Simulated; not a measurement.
The calculation's input:

```
crystal:
  periodic: [false, false, false]
  atoms:
    - { symbol: O, position_ang: [-1.5341, -0.7688, 1.0133] }
    - { symbol: C, position_ang: [-0.333, -0.9641, 0.3818] }
    - { symbol: C, position_ang: [0.3596, 0.3379, 0.2463] }
    - { symbol: C, position_ang: [0.8971, 0.8526, -0.9025] }
    - { symbol: Cl, position_ang: [1.6575, 2.3281, -1.0199] }
    - { symbol: H, position_ang: [-2.0406, -0.0301, 0.4744] }
    - { symbol: H, position_ang: [-1.42296, -1.40419, 1.76432] }
    - { symbol: H, position_ang: [-0.4639, -1.4235, -0.5927] }
    - { symbol: H, position_ang: [0.5773, 0.8917, 1.2297] }
    - { symbol: H, position_ang: [0.6964, 0.3746, -1.843] }
magnetization:
  spin_polarized: true
basis:
  gaussian: { orbitals: def2-SVP }
hamiltonian:
  xc: b3lyp
relax:
  f_tol: 0.02
  max_steps: 50
output:
  orbitals: {}
```

Run with:

```sh
dft run input.yaml --threads 2 --pin off --max-ram 3072MiB --backend cpu --events-out ev --progress --plain --runs-dir out
```

The fields are those of the relaxed geometry.

⟨S²⟩ = 0.29, above the pure value of 0.00; at this geometry the atoms fall into two loosely joined parts.

These are results of UKS B3LYP/def2-SVP, not measurements.

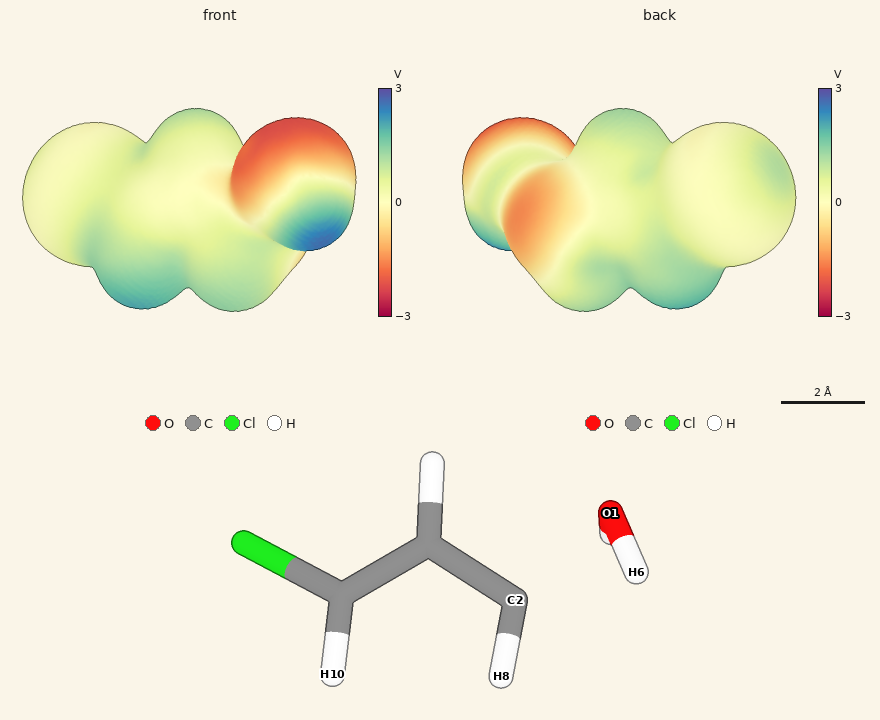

C3H5ClO. The molecular electrostatic potential painted on the density surface at 0.004 e/bohr³, seen from the front and from behind; the colour scale runs from red (negative) to blue (positive). The bare structure is drawn below in the same view.

### Which sites attract a positive test charge, and which a negative one?

A positive charge is drawn to the negative regions and a negative charge to the positive ones. The most negative region (about −2.1 V, or −48 kcal/mol for a unit charge) lies over O1, the most positive (about +2.6 V, or +60 kcal/mol for a unit charge) over H6. Cl5 shows a σ-hole: about +1.1 V, or +25 kcal/mol for a unit charge at the tip opposite its bond, against about +0.1 V on its flanks. O1 is a likely acceptor of a hydrogen bond.

The B3LYP/def2-SVP relaxation behind this (10 atoms in its input) took 2.3 min of wall time on 2 threads of Arm Neoverse V2, with a peak memory of 0.3 GiB. The host was shared with other jobs. The program was a development build.
